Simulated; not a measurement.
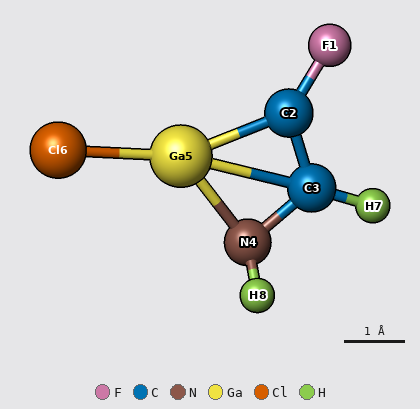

*The input geometry (ball-and-stick view, seen at a tilt; atoms are numbered from 1 in the order of the input). Sticks mark near contacts.*

# Geometry relaxation of C2H2ClFGaN

C2H2ClFGaN, computed with RKS PBE0-D4/def2-SVP.

Figures and captions count atoms from 1; the log counts them from 0 in places.

### Log
```
The last accepted step is kept in [file] (removed where the run ends without a failure and the disk answers)
Engine: dft, aarch64-unknown-linux-gnu
Functional definition: PBE0
  parameter a = 0.25
  parameter kappa = 0.804
  parameter beta = 0.06672455060314922
  exchange = (1 - a)*pbe_x(kappa = kappa, mu = beta*pi^2/3) + a*exact_x
  correlation = pbe_c(beta = beta)
1242 factors; integrals over basis functions are off by at most 3.2e-4 eV
mean field evaluation 1: about -71173.8004 eV, gradient 5.6e1 eV
mean field evaluation 2: about -71143.7974 eV, gradient 1.2e2 eV
mean field evaluation 4: about -71180.3918 eV, gradient 1.2e1 eV
mean field evaluation 8: about -71180.7663 eV, gradient 3.8e-1 eV
mean field evaluation 16: about -71180.7667 eV, gradient 9.4e-5 eV
mean field -71180.76672411 eV, -2615.8449290545 hartree, gradient 3.0e-5 eV, S^2 0.000000; 0 other end points of the search recorded, 0 dependent functions left out
the calculation of the forces begins
reference -71180.76675109 eV, -2615.8449300459 hartree; 39, 39 occupied and 77, 77 virtual orbitals, 1242 factors
relax step   1: F+E_penalty+E_count = -71180.94609282 eV  Δ(F+E_penalty+E_count) = +0.000e0 eV  max|allowed force component| = 5.285e-1 eV/Å  Δτ_max = 0.0000 Å  (29 SCF iters, accepted)
these checks for a lower state are left out or cut short: starts, cluster_reference, orbital_swaps, neighbouring_geometries, increment
1242 factors; integrals over basis functions are off by at most 3.4e-4 eV
mean field -71180.79333490 eV, -2615.8459069829 hartree, gradient 2.2e-5 eV, S^2 0.000000; 0 other end points of the search recorded, 0 dependent functions left out
the calculation of the forces begins
reference -71180.79336180 eV, -2615.8459079713 hartree; 39, 39 occupied and 77, 77 virtual orbitals, 1242 factors
relax step   2: F+E_penalty+E_count = -71180.97354178 eV  Δ(F+E_penalty+E_count) = -2.745e-2 eV  max|allowed force component| = 2.623e-1 eV/Å  Δτ_max = 0.0294 Å  (32 SCF iters, accepted)
these checks for a lower state are left out or cut short: starts, cluster_reference, orbital_swaps, neighbouring_geometries, increment
1242 factors; integrals over basis functions are off by at most 3.8e-4 eV
mean field evaluation 32: about -71180.7964 eV, gradient 1.8e-5 eV
mean field -71180.79638679 eV, -2615.8460191380 hartree, gradient 1.8e-5 eV, S^2 0.000000; 0 other end points of the search recorded, 0 dependent functions left out
the calculation of the forces begins
reference -71180.79641367 eV, -2615.8460201258 hartree; 39, 39 occupied and 77, 77 virtual orbitals, 1242 factors
relax step   3: F+E_penalty+E_count = -71180.97702964 eV  Δ(F+E_penalty+E_count) = -3.488e-3 eV  max|allowed force component| = 1.468e-1 eV/Å  Δτ_max = 0.0238 Å  (32 SCF iters, accepted)
these checks for a lower state are left out or cut short: starts, cluster_reference, orbital_swaps, neighbouring_geometries, increment
1242 factors; integrals over basis functions are off by at most 3.8e-4 eV
mean field -71180.79856464 eV, -2615.8460991724 hartree, gradient 1.4e-5 eV, S^2 0.000000; 0 other end points of the search recorded, 0 dependent functions left out
the calculation of the forces begins
reference -71180.79859151 eV, -2615.8461001596 hartree; 39, 39 occupied and 77, 77 virtual orbitals, 1242 factors
relax step   4: F+E_penalty+E_count = -71180.97914681 eV  Δ(F+E_penalty+E_count) = -2.117e-3 eV  max|allowed force component| = 5.682e-2 eV/Å  Δτ_max = 0.0142 Å  (34 SCF iters, accepted)
these checks for a lower state are left out or cut short: starts, cluster_reference, orbital_swaps, neighbouring_geometries, increment
1242 factors; integrals over basis functions are off by at most 3.8e-4 eV
mean field -71180.79881203 eV, -2615.8461082636 hartree, gradient 1.5e-5 eV, S^2 0.000000; 0 other end points of the search recorded, 0 dependent functions left out
the calculation of the forces begins
reference -71180.79883889 eV, -2615.8461092509 hartree; 39, 39 occupied and 77, 77 virtual orbitals, 1242 factors
relax step   5: F+E_penalty+E_count = -71180.97935357 eV  Δ(F+E_penalty+E_count) = -2.068e-4 eV  max|allowed force component| = 3.552e-2 eV/Å  Δτ_max = 0.0028 Å  (27 SCF iters, accepted)
these checks for a lower state are left out or cut short: starts, cluster_reference, orbital_swaps, neighbouring_geometries, increment
1242 factors; integrals over basis functions are off by at most 3.9e-4 eV
mean field -71180.79898811 eV, -2615.8461147344 hartree, gradient 1.9e-5 eV, S^2 0.000000; 0 other end points of the search recorded, 0 dependent functions left out
the calculation of the forces begins
reference -71180.79901498 eV, -2615.8461157219 hartree; 39, 39 occupied and 77, 77 virtual orbitals, 1242 factors
relax step   6: F+E_penalty+E_count = -71180.97950609 eV  Δ(F+E_penalty+E_count) = -1.525e-4 eV  max|allowed force component| = 1.119e-2 eV/Å  Δτ_max = 0.0057 Å  (27 SCF iters, accepted)
these checks for a lower state are left out or cut short: starts, cluster_reference, orbital_swaps, neighbouring_geometries, increment
1242 factors; integrals over basis functions are off by at most 3.9e-4 eV
mean field -71180.79899923 eV, -2615.8461151431 hartree, gradient 6.6e-5 eV, S^2 0.000000; 0 other end points of the search recorded, 0 dependent functions left out
the calculation of the forces begins
reference -71180.79902610 eV, -2615.8461161306 hartree; 39, 39 occupied and 77, 77 virtual orbitals, 1242 factors
relax step   7: F+E_penalty+E_count = -71180.97952266 eV  Δ(F+E_penalty+E_count) = -1.657e-5 eV  max|allowed force component| = 8.042e-3 eV/Å  Δτ_max = 0.0015 Å  (23 SCF iters, accepted)
these checks for a lower state are left out or cut short: starts, cluster_reference, orbital_swaps, neighbouring_geometries, increment
1242 factors; integrals over basis functions are off by at most 3.9e-4 eV
mean field -71180.79900013 eV, -2615.8461151763 hartree, gradient 6.6e-5 eV, S^2 0.000000; 0 other end points of the search recorded, 0 dependent functions left out
the calculation of the forces begins
reference -71180.79902700 eV, -2615.8461161637 hartree; 39, 39 occupied and 77, 77 virtual orbitals, 1242 factors
relax step   8: F+E_penalty+E_count = -71180.97952947 eV  Δ(F+E_penalty+E_count) = -6.806e-6 eV  max|allowed force component| = 4.110e-3 eV/Å  Δτ_max = 0.0010 Å  (23 SCF iters, accepted)
these checks for a lower state are left out or cut short: starts, cluster_reference, orbital_swaps, neighbouring_geometries, increment
1242 factors; integrals over basis functions are off by at most 3.9e-4 eV
mean field evaluation 64: about -71180.7990 eV, gradient 1.6e-5 eV
mean field -71180.79900008 eV, -2615.8461151746 hartree, gradient 1.6e-5 eV, S^2 0.000000; 0 other end points of the search recorded, 0 dependent functions left out
the calculation of the forces begins
reference -71180.79902695 eV, -2615.8461161620 hartree; 39, 39 occupied and 77, 77 virtual orbitals, 1242 factors
relax step   9: F+E_penalty+E_count = -71180.97953018 eV  Δ(F+E_penalty+E_count) = -7.069e-7 eV  max|allowed force component| = 1.548e-3 eV/Å  Δτ_max = 0.0004 Å  (22 SCF iters, accepted)
```

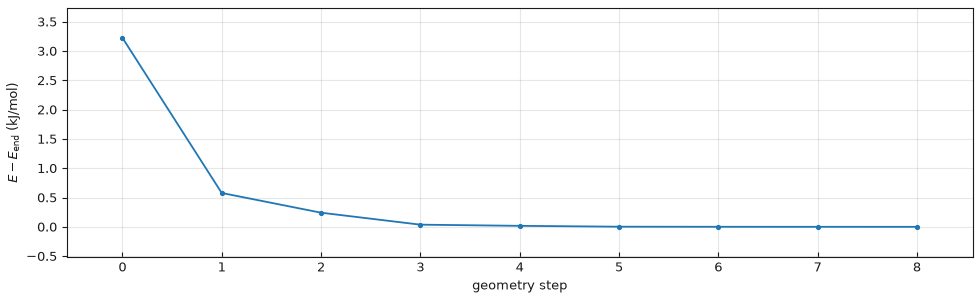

*Progress of the relaxation, step by step (the first geometry is step 0 here and step 1 in the log).*

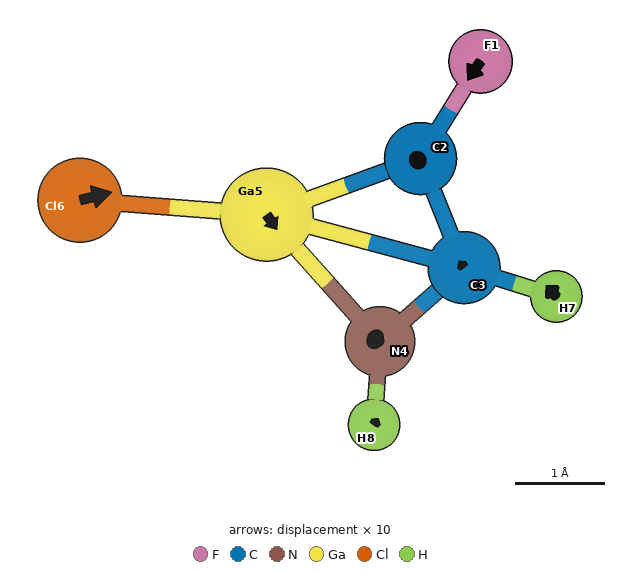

*The starting structure with the displacements as black arrows, magnified 10 times (ball-and-stick view, seen at a tilt). The two geometries are laid on each other by the best rigid fit.*

Cl6 moves most after the best rigid fit: 0.039 Å. By element the largest moves are Cl 0.039 Å, F 0.028 Å, N 0.027 Å, C 0.023 Å, Ga 0.022 Å, H 0.021 Å. Among the contacts that change: N4–Ga5 1.957 → 1.919 Å, C3–Ga5 2.344 → 2.319 Å, Ga5–Cl6 2.150 → 2.127 Å, C2–Ga5 1.969 → 1.949 Å. Over 8 geometry steps the energy falls by 3.23 kJ/mol. Largest force component: 0.53 eV/Å at the start, 0.0015 eV/Å at the end. (Atoms are counted from 1 in the order of the input.)

```
1242 factors; integrals over basis functions are off by at most 3.9e-4 eV
mean field -71180.79900008 eV, -2615.8461151746 hartree, gradient 1.6e-5 eV, S^2 0.000000; 1 other end points of the search recorded, 0 dependent functions left out
the calculation of the forces begins
reference -71180.79902695 eV, -2615.8461161620 hartree; 39, 39 occupied and 77, 77 virtual orbitals, 1242 factors
Total energy: -71180.97955705 eV, -2615.8527505206 hartree
Atom 0 at     2.298368     0.932989     0.209854 Å, force    -0.000198     0.000040    -0.000022 eV/Å
Atom 1 at     1.051575     0.493340     0.133484 Å, force     0.001061     0.000693     0.000168 eV/Å
Atom 2 at     0.619558    -0.793421     0.155139 Å, force    -0.001548    -0.000249    -0.000479 eV/Å
Atom 3 at    -0.732850    -0.919356    -0.233032 Å, force     0.000007    -0.000130     0.000082 eV/Å
Atom 4 at    -0.771297     0.996215    -0.337198 Å, force     0.000471    -0.000410     0.000161 eV/Å
Atom 5 at    -2.304091     2.417866    -0.729536 Å, force    -0.000137     0.000038    -0.000040 eV/Å
Atom 6 at     1.234893    -1.675973     0.377252 Å, force     0.000377     0.000058     0.000143 eV/Å
Atom 7 at    -1.303956    -1.508862     0.368337 Å, force    -0.000032    -0.000041    -0.000014 eV/Å
Dipole moment:    -0.166682    -0.214884     0.171161 e Å
```

### Trajectory as extended XYZ (Å, eV, eV/Å), 9 frames, from step=1 to step=9
```
8
Properties=species:S:1:pos:R:3:forces:R:3 step=1 energy=-71180.94609
F     2.3231    0.9380    0.1979   -0.5285  -0.2320   0.0469
C     1.0635    0.4960    0.1530   -0.1665  -0.3966  -0.1806
C     0.6193   -0.8033    0.1567    0.1706   0.3959  -0.0189
N    -0.7301   -0.9373   -0.2529    0.0833   0.3033   0.3861
Ga   -0.7697    1.0171   -0.3426    0.0583  -0.2878   0.0309
Cl   -2.3391    2.4343   -0.7309    0.2757  -0.2292   0.0668
H     1.2377   -1.6911    0.3912   -0.1519   0.2225  -0.0733
H    -1.3125   -1.5109    0.3720    0.2590   0.2238  -0.2578
8
Properties=species:S:1:pos:R:3:forces:R:3 step=2 energy=-71180.97354
F     2.3023    0.9338    0.2182   -0.1847  -0.0893  -0.0101
C     1.0523    0.4905    0.1411    0.0223  -0.0493  -0.0782
C     0.6195   -0.8008    0.1450    0.0566   0.1684   0.0821
N    -0.7310   -0.9292   -0.2431   -0.0498   0.1582   0.0764
Ga   -0.7687    1.0086   -0.3469    0.0679  -0.2623   0.0678
Cl   -2.3182    2.4204   -0.7302    0.0597  -0.0373   0.0061
H     1.2369   -1.6829    0.3745   -0.0399   0.0567  -0.0328
H    -1.3010   -1.4976    0.3858    0.0680   0.0550  -0.1112
8
Properties=species:S:1:pos:R:3:forces:R:3 step=3 energy=-71180.97703
F     2.2981    0.9294    0.2025    0.0171   0.0047   0.0355
C     1.0508    0.4915    0.1309    0.0205   0.0693   0.0342
C     0.6150   -0.7927    0.1660    0.1289  -0.0207  -0.1468
N    -0.7272   -0.9229   -0.2459   -0.1137   0.0338   0.0842
Ga   -0.7684    0.9980   -0.3363    0.0244  -0.0605  -0.0458
Cl   -2.3056    2.4113   -0.7217   -0.0437   0.0462  -0.0049
H     1.2337   -1.6723    0.3866    0.0038  -0.0331   0.0438
H    -1.3040   -1.4995    0.3622   -0.0373  -0.0396  -0.0003
8
Properties=species:S:1:pos:R:3:forces:R:3 step=4 energy=-71180.97915
F     2.2971    0.9319    0.2132    0.0103  -0.0033   0.0029
C     1.0511    0.4918    0.1322    0.0132   0.0228  -0.0064
C     0.6182   -0.7946    0.1523    0.0568   0.0039   0.0167
N    -0.7313   -0.9221   -0.2404   -0.0473   0.0120   0.0169
Ga   -0.7684    0.9964   -0.3407   -0.0117  -0.0190  -0.0073
Cl   -2.3060    2.4133   -0.7253   -0.0123   0.0177  -0.0043
H     1.2344   -1.6749    0.3798    0.0000  -0.0164  -0.0016
H    -1.3029   -1.4989    0.3732   -0.0091  -0.0178  -0.0169
8
Properties=species:S:1:pos:R:3:forces:R:3 step=5 energy=-71180.97935
F     2.2978    0.9322    0.2128    0.0054  -0.0024   0.0005
C     1.0516    0.4923    0.1322   -0.0013   0.0037  -0.0058
C     0.6188   -0.7943    0.1529    0.0355   0.0066   0.0127
N    -0.7320   -0.9216   -0.2387   -0.0208   0.0097   0.0173
Ga   -0.7693    0.9960   -0.3404   -0.0127  -0.0060  -0.0048
Cl   -2.3061    2.4151   -0.7261    0.0004   0.0041  -0.0013
H     1.2349   -1.6753    0.3794   -0.0047  -0.0066  -0.0032
H    -1.3036   -1.5015    0.3721   -0.0019  -0.0091  -0.0153
8
Properties=species:S:1:pos:R:3:forces:R:3 step=6 energy=-71180.97951
F     2.2983    0.9326    0.2112    0.0055   0.0032  -0.0016
C     1.0518    0.4931    0.1321   -0.0112  -0.0075   0.0002
C     0.6197   -0.7936    0.1547   -0.0039  -0.0002  -0.0018
N    -0.7327   -0.9204   -0.2353    0.0098   0.0020   0.0108
Ga   -0.7712    0.9953   -0.3391   -0.0031   0.0059  -0.0008
Cl   -2.3048    2.4177   -0.7276    0.0046  -0.0041   0.0002
H     1.2353   -1.6756    0.3788   -0.0045   0.0013  -0.0011
H    -1.3043   -1.5064    0.3695    0.0027  -0.0005  -0.0058
8
Properties=species:S:1:pos:R:3:forces:R:3 step=7 energy=-71180.97952
F     2.2982    0.9329    0.2105    0.0023   0.0022  -0.0011
C     1.0516    0.4933    0.1326   -0.0042  -0.0030   0.0011
C     0.6198   -0.7935    0.1551   -0.0080  -0.0015  -0.0034
N    -0.7327   -0.9200   -0.2342    0.0070   0.0008   0.0057
Ga   -0.7715    0.9955   -0.3384    0.0011   0.0026   0.0004
Cl   -2.3042    2.4181   -0.7284    0.0015  -0.0020  -0.0002
H     1.2351   -1.6758    0.3782   -0.0011   0.0011   0.0001
H    -1.3041   -1.5078    0.3688    0.0015  -0.0002  -0.0025
8
Properties=species:S:1:pos:R:3:forces:R:3 step=8 energy=-71180.97953
F     2.2983    0.9331    0.2099   -0.0010  -0.0001  -0.0002
C     1.0516    0.4934    0.1333    0.0012   0.0010   0.0004
C     0.6196   -0.7934    0.1552   -0.0041  -0.0020  -0.0017
N    -0.7328   -0.9195   -0.2332    0.0016   0.0003   0.0011
Ga   -0.7714    0.9960   -0.3375    0.0015   0.0005   0.0004
Cl   -2.3040    2.4180   -0.7293   -0.0006   0.0001  -0.0003
H     1.2348   -1.6760    0.3775    0.0011   0.0003   0.0005
H    -1.3040   -1.5087    0.3684    0.0003  -0.0001  -0.0003
8
Properties=species:S:1:pos:R:3:forces:R:3 step=9 energy=-71180.97953
F     2.2984    0.9330    0.2099   -0.0002   0.0000   0.0000
C     1.0516    0.4933    0.1335    0.0011   0.0007   0.0002
C     0.6196   -0.7934    0.1551   -0.0015  -0.0002  -0.0005
N    -0.7329   -0.9194   -0.2330    0.0000  -0.0001   0.0001
Ga   -0.7713    0.9962   -0.3372    0.0005  -0.0004   0.0002
Cl   -2.3041    2.4179   -0.7295   -0.0001   0.0000   0.0000
H     1.2349   -1.6760    0.3773    0.0004   0.0001   0.0001
H    -1.3040   -1.5089    0.3683    0.0000   0.0000   0.0000
```

The run was set up as follows.

### The input
```yaml
crystal:
  periodic: [false, false, false]
  atoms:
    - { symbol: F, position_ang: [2.323087, 0.938024, 0.197861] }
    - { symbol: C, position_ang: [1.06352, 0.496016, 0.153049] }
    - { symbol: C, position_ang: [0.619301, -0.803289, 0.156736] }
    - { symbol: "N", position_ang: [-0.730106, -0.937268, -0.252942] }
    - { symbol: Ga, position_ang: [-0.769744, 1.017099, -0.342633] }
    - { symbol: Cl, position_ang: [-2.33908, 2.434271, -0.730938] }
    - { symbol: H, position_ang: [1.237677, -1.691125, 0.391188] }
    - { symbol: H, position_ang: [-1.312455, -1.510929, 0.371979] }
basis:
  gaussian: { orbitals: def2-SVP }
hamiltonian:
  xc: pbe0
  dispersion: d4
output:
  forces: true
relax:
  f_tol: 0.003
  max_steps: 120
```

Command:
```bash
dft run input.yaml --threads 1 --pin off --max-ram 2560MiB --backend cpu --events-out ev --progress --plain --runs-dir out
```

### Key numbers

| quantity | value |
| --- | --- |
| outcome | converged |
| total energy | −71180.9796 eV |
| mean-field energy | −71180.7990 eV |
| largest force (length of the vector) at the end | 0.002 eV/Å |
| hardware | 1 thread of Arm Neoverse V2, 24 GiB of memory available, shared host |
| wall time | 79 s |
| peak memory | 0.3 GiB |
